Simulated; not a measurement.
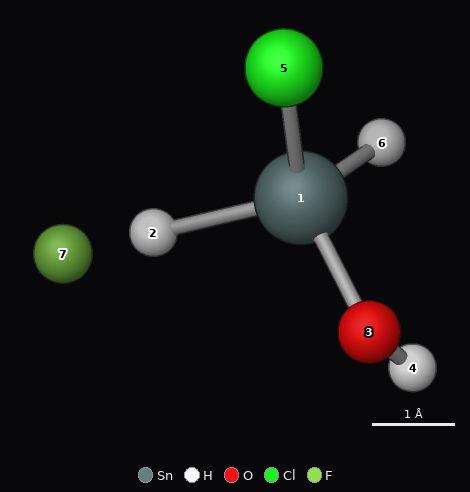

The starting structure (ball-and-stick view, seen at a tilt; atoms are numbered from 1 in the order of the input). Sticks mark near contacts. Bond lengths as drawn: Cl–Sn 2.41 Å, H–O 1.01 Å, H–Sn 1.74 to 1.99 Å and O–Sn 1.96 Å.

Geometry relaxation, with input and output: SnH3ClOF (part 1 of 2)

SnH3ClOF, multiplicity 2, computed with UKS PBE0-D4/def2-SVP.

The input holds or restrains some coordinates. It belongs to a series of runs on one base structure; here: pulled along the bonds that form and break, towards end A. Figures and captions count atoms from 1; the log counts them from 0 in places.

## Input
```yaml
crystal:
  periodic: [false, false, false]
  atoms:
    - { symbol: Sn, position_ang: [0.0, 0.0, 0.0] }
    - { symbol: H, position_ang: [0.0, 0.0, 1.99] }
    - { symbol: O, position_ang: [1.8483, 0.0, -0.6527] }
    - { symbol: H, position_ang: [2.1646, -0.9521, -0.7693] }
    - { symbol: Cl, position_ang: [-1.1351, 1.9666, -0.8025] }
    - { symbol: H, position_ang: [-0.8195, -1.4198, -0.5794] }
    - { symbol: F, position_ang: [0.0, 0.0, 3.21] }
magnetization:
  spin_polarized: true
  initial_magnetization: 1
basis:
  gaussian: { orbitals: def2-SVP }
hamiltonian:
  xc: pbe0
  dispersion: d4
relax:
  f_tol: 0.15
  max_steps: 25
  restrain:
    - { distance: [1, 6], at: 2.12, k: 30.0 }
    - { distance: [0, 1], at: 1.74, k: 30.0 }
```

Launch command:
```bash
dft run input.yaml --threads 4 --pin off --max-ram 5120MiB --backend cpu --events-out ev --progress --plain --runs-dir out
```

## Output
```
The last accepted step is kept in [file] (removed where the run ends without a failure and the disk answers)
Engine: dft, aarch64-unknown-linux-gnu
Functional definition: PBE0
  parameter a = 0.25
  parameter kappa = 0.804
  parameter beta = 0.06672455060314922
  exchange = (1 - a)*pbe_x(kappa = kappa, mu = beta*pi^2/3) + a*exact_x
  correlation = pbe_c(beta = beta)
987 factors; integrals over basis functions are off by at most 3.1e-4 eV
mean field evaluation 1: about -23142.6052 eV, gradient 4.2e1 eV
mean field evaluation 2: about -23104.6436 eV, gradient 1.0e2 eV
mean field evaluation 4: about -23149.0530 eV, gradient 8.2e0 eV
mean field evaluation 8: about -23149.3267 eV, gradient 3.1e-1 eV
mean field evaluation 16: about -23149.3279 eV, gradient 3.5e-4 eV
mean field -23149.32787062 eV, -850.7221080671 hartree, gradient 7.4e-5 eV, S^2 0.758305; 0 other end points of the search recorded, 0 dependent functions left out
the calculation of the forces begins
reference -23149.32789810 eV, -850.7221090771 hartree; 30, 29 occupied and 57, 58 virtual orbitals, 987 factors
relax step   1: F+E_penalty+E_count = -23149.43767919 eV  Δ(F+E_penalty+E_count) = +0.000e0 eV  max|allowed force component| = 4.188e0 eV/Å  E_restraint = 13.08750000 eV  max|allowed force component, restraints' pulls added| = 3.031e1 eV/Å  Δτ_max = 0.0000 Å  (33 SCF iters, accepted)
  distance H 1 - F 6 = 1.2200 Å
  distance Sn 0 - H 1 = 1.9900 Å
these checks for a lower state are left out or cut short: starts, cluster_reference, orbital_swaps, neighbouring_geometries, increment
987 factors; integrals over basis functions are off by at most 4.4e-4 eV
mean field -23148.47674399 eV, -850.6908297405 hartree, gradient 2.4e-5 eV, S^2 0.761004; 0 other end points of the search recorded, 0 dependent functions left out
[... from here on the field's lines of each further geometry are left out, up to the last ...]
relax step   2: F+E_penalty+E_count = -23148.58301984 eV  Δ(F+E_penalty+E_count) = +8.547e-1 eV  max|allowed force component| = 1.475e0 eV/Å  E_restraint = 4.49951651 eV  max|allowed force component, restraints' pulls added| = 1.593e1 eV/Å  Δτ_max = 0.1952 Å  (55 SCF iters, accepted)
relax step   3: F+E_penalty+E_count = -23148.23618906 eV  Δ(F+E_penalty+E_count) = +3.468e-1 eV  max|allowed force component| = 1.424e0 eV/Å  E_restraint = 0.65125621 eV  max|allowed force component, restraints' pulls added| = 5.290e0 eV/Å  Δτ_max = 0.1982 Å  (62 SCF iters, accepted)
relax step   4: F+E_penalty+E_count = -23148.18769917 eV  Δ(F+E_penalty+E_count) = +4.849e-2 eV  max|allowed force component| = 4.370e-1 eV/Å  E_restraint = 0.00573253 eV  max|allowed force component, restraints' pulls added| = 1.420e-1 eV/Å  Δτ_max = 0.1946 Å  (71 SCF iters, accepted)
relax step   5: F+E_penalty+E_count = -23148.18930505 eV  Δ(F+E_penalty+E_count) = -1.606e-3 eV  max|allowed force component| = 9.556e-1 eV/Å  E_restraint = 0.00313762 eV  max|allowed force component, restraints' pulls added| = 9.556e-1 eV/Å  Δτ_max = 0.1808 Å  (71 SCF iters, accepted)
relax step   6: F+E_penalty+E_count = -23148.19216648 eV  Δ(F+E_penalty+E_count) = -2.861e-3 eV  max|allowed force component| = 4.197e-1 eV/Å  E_restraint = 0.00502318 eV  max|allowed force component, restraints' pulls added| = 3.494e-1 eV/Å  Δτ_max = 0.1763 Å  (75 SCF iters, accepted)
relax step   7: F+E_penalty+E_count = -23148.26375680 eV  Δ(F+E_penalty+E_count) = -7.159e-2 eV  max|allowed force component| = 4.425e-1 eV/Å  E_restraint = 0.00436663 eV  max|allowed force component, restraints' pulls added| = 1.635e-1 eV/Å  Δτ_max = 0.1934 Å  (110 SCF iters, accepted)
relax step   8: F+E_penalty+E_count = -23148.19619967 eV  Δ(F+E_penalty+E_count) = +6.756e-2 eV  max|allowed force component| = 2.246e0 eV/Å  E_restraint = 0.04253612 eV  max|allowed force component, restraints' pulls added| = 2.246e0 eV/Å  Δτ_max = 0.1951 Å  (72 SCF iters, rejected (line search))
relax step   9: F+E_penalty+E_count = -23148.28566205 eV  Δ(F+E_penalty+E_count) = -2.191e-2 eV  max|allowed force component| = 4.502e-1 eV/Å  E_restraint = 0.00345098 eV  max|allowed force component, restraints' pulls added| = 1.759e-1 eV/Å  Δτ_max = 0.0972 Å  (84 SCF iters, accepted)
relax step  10: F+E_penalty+E_count = -23148.30286562 eV  Δ(F+E_penalty+E_count) = -1.720e-2 eV  max|allowed force component| = 4.554e-1 eV/Å  E_restraint = 0.00047950 eV  max|allowed force component, restraints' pulls added| = 4.646e-1 eV/Å  Δτ_max = 0.0977 Å  (68 SCF iters, accepted)
relax step  11: F+E_penalty+E_count = -23148.34488742 eV  Δ(F+E_penalty+E_count) = -4.202e-2 eV  max|allowed force component| = 4.858e-1 eV/Å  E_restraint = 0.00391590 eV  max|allowed force component, restraints' pulls added| = 2.972e-1 eV/Å  Δτ_max = 0.1463 Å  (67 SCF iters, accepted)
relax step  12: F+E_penalty+E_count = -23148.36574000 eV  Δ(F+E_penalty+E_count) = -2.085e-2 eV  max|allowed force component| = 5.029e-1 eV/Å  E_restraint = 0.00568884 eV  max|allowed force component, restraints' pulls added| = 2.343e-1 eV/Å  Δτ_max = 0.0729 Å  (62 SCF iters, accepted)
relax step  13: F+E_penalty+E_count = -23148.40333390 eV  Δ(F+E_penalty+E_count) = -3.759e-2 eV  max|allowed force component| = 5.381e-1 eV/Å  E_restraint = 0.00066466 eV  max|allowed force component, restraints' pulls added| = 6.737e-1 eV/Å  Δτ_max = 0.1954 Å  (65 SCF iters, accepted)
relax step  14: F+E_penalty+E_count = -23148.47292421 eV  Δ(F+E_penalty+E_count) = -6.959e-2 eV  max|allowed force component| = 6.102e-1 eV/Å  E_restraint = 0.00261192 eV  max|allowed force component, restraints' pulls added| = 3.726e-1 eV/Å  Δτ_max = 0.1970 Å  (66 SCF iters, accepted)
relax step  15: F+E_penalty+E_count = -23148.54204416 eV  Δ(F+E_penalty+E_count) = -6.912e-2 eV  max|allowed force component| = 7.155e-1 eV/Å  E_restraint = 0.00108511 eV  max|allowed force component, restraints' pulls added| = 7.646e-1 eV/Å  Δτ_max = 0.1949 Å  (70 SCF iters, accepted)
relax step  16: F+E_penalty+E_count = -23148.69886833 eV  Δ(F+E_penalty+E_count) = -1.568e-1 eV  max|allowed force component| = 1.038e0 eV/Å  E_restraint = 0.00691441 eV  max|allowed force component, restraints' pulls added| = 7.846e-1 eV/Å  Δτ_max = 0.1934 Å  (46 SCF iters, accepted)
relax step  17: F+E_penalty+E_count = -23148.95140233 eV  Δ(F+E_penalty+E_count) = -2.525e-1 eV  max|allowed force component| = 1.403e0 eV/Å  E_restraint = 0.04792914 eV  max|allowed force component, restraints' pulls added| = 1.812e0 eV/Å  Δτ_max = 0.1943 Å  (48 SCF iters, accepted)
relax step  18: F+E_penalty+E_count = -23149.04731111 eV  Δ(F+E_penalty+E_count) = -9.591e-2 eV  max|allowed force component| = 3.605e0 eV/Å  E_restraint = 0.06494252 eV  max|allowed force component, restraints' pulls added| = 3.306e0 eV/Å  Δτ_max = 0.1946 Å  (40 SCF iters, accepted)
relax step  19: F+E_penalty+E_count = -23149.26222456 eV  Δ(F+E_penalty+E_count) = -2.149e-1 eV  max|allowed force component| = 1.062e0 eV/Å  E_restraint = 0.03131848 eV  max|allowed force component, restraints' pulls added| = 8.939e-1 eV/Å  Δτ_max = 0.1948 Å  (34 SCF iters, accepted)
relax step  20: F+E_penalty+E_count = -23149.27672201 eV  Δ(F+E_penalty+E_count) = -1.450e-2 eV  max|allowed force component| = 1.026e0 eV/Å  E_restraint = 0.01872366 eV  max|allowed force component, restraints' pulls added| = 2.754e-1 eV/Å  Δτ_max = 0.0491 Å  (36 SCF iters, accepted)
relax step  21: F+E_penalty+E_count = -23149.29112093 eV  Δ(F+E_penalty+E_count) = -1.440e-2 eV  max|allowed force component| = 1.010e0 eV/Å  E_restraint = 0.02943729 eV  max|allowed force component, restraints' pulls added| = 8.160e-1 eV/Å  Δτ_max = 0.0855 Å  (35 SCF iters, accepted)
relax step  22: F+E_penalty+E_count = -23149.30260528 eV  Δ(F+E_penalty+E_count) = -1.148e-2 eV  max|allowed force component| = 1.048e0 eV/Å  E_restraint = 0.01876100 eV  max|allowed force component, restraints' pulls added| = 3.117e-1 eV/Å  Δτ_max = 0.2000 Å  (34 SCF iters, accepted)
relax step  23: F+E_penalty+E_count = -23149.30285386 eV  Δ(F+E_penalty+E_count) = -2.486e-4 eV  max|allowed force component| = 1.097e0 eV/Å  E_restraint = 0.00828361 eV  max|allowed force component, restraints' pulls added| = 3.357e-1 eV/Å  Δτ_max = 0.0717 Å  (35 SCF iters, accepted)
relax step  24: F+E_penalty+E_count = -23149.31660131 eV  Δ(F+E_penalty+E_count) = -1.375e-2 eV  max|allowed force component| = 1.049e0 eV/Å  E_restraint = 0.01504434 eV  max|allowed force component, restraints' pulls added| = 2.476e-1 eV/Å  Δτ_max = 0.1411 Å  (34 SCF iters, accepted)
the calculation of the forces begins
reference -23149.19715611 eV, -850.7173043978 hartree; 30, 29 occupied and 57, 58 virtual orbitals, 988 factors
relax step  25: F+E_penalty+E_count = -23149.31902312 eV  Δ(F+E_penalty+E_count) = -2.422e-3 eV  max|allowed force component| = 1.047e0 eV/Å  E_restraint = 0.01527290 eV  max|allowed force component, restraints' pulls added| = 2.501e-2 eV/Å  Δτ_max = 0.0313 Å  (35 SCF iters, accepted)
  distance H 1 - F 6 = 2.1320 Å
  distance Sn 0 - H 1 = 1.7696 Å
988 factors; integrals over basis functions are off by at most 3.2e-4 eV
mean field evaluation 288: about -23149.1971 eV, gradient 1.5e-4 eV
```

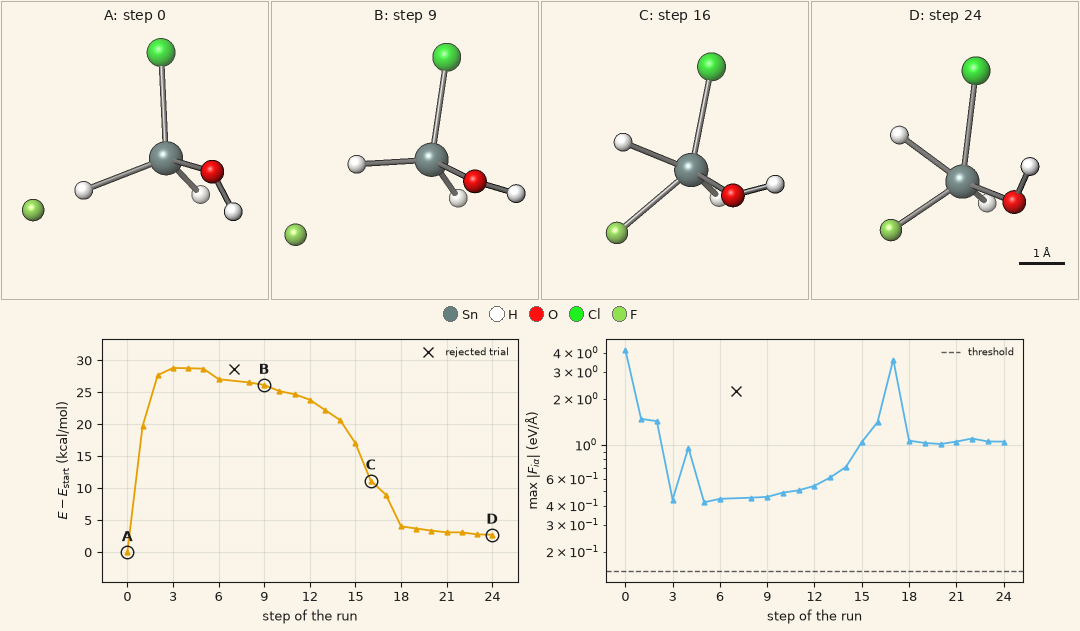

Frames of the restrained relaxation (ball-and-stick view, seen at a tilt) above the curves, on which the letters mark them (the first geometry is step 0 here and step 1 in the log).

The PBE0-D4/def2-SVP relaxation behind this (7 atoms in its input) took 64 s (wall time) on 4 threads of Arm Neoverse V2, with a peak memory of 0.29 GiB. The host was shared with other jobs. The program was a development build.
